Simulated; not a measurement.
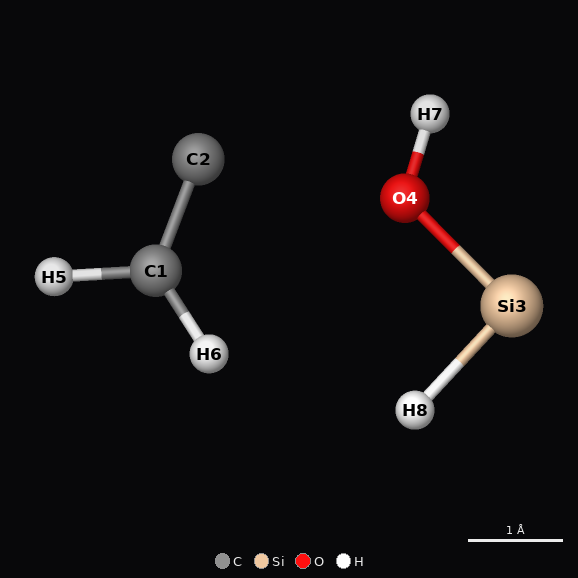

Atoms carry their numbers in the input. The computed structure is the end point of a PBE0-D4/def2-TZVP optimisation. No frequency run is at hand to confirm it as a minimum.

Give these bond angles: C2–C1–H5, C2–C1–H6, H5–C1–H6, O4–Si3–H8, Si3–O4–H7.

```json
{"angle": "C2–C1–H5", "degrees": "113.2"}
{"angle": "C2–C1–H6", "degrees": "127.6"}
{"angle": "H5–C1–H6", "degrees": "119.2"}
{"angle": "O4–Si3–H8", "degrees": "93.6"}
{"angle": "Si3–O4–H7", "degrees": "119.8"}
```

Run time: the PBE0-D4/def2-TZVP run behind this (8 atoms in its input) took 18 s on 2 threads of AMD EPYC 9B45. The host was shared with other jobs. The program was a development build.
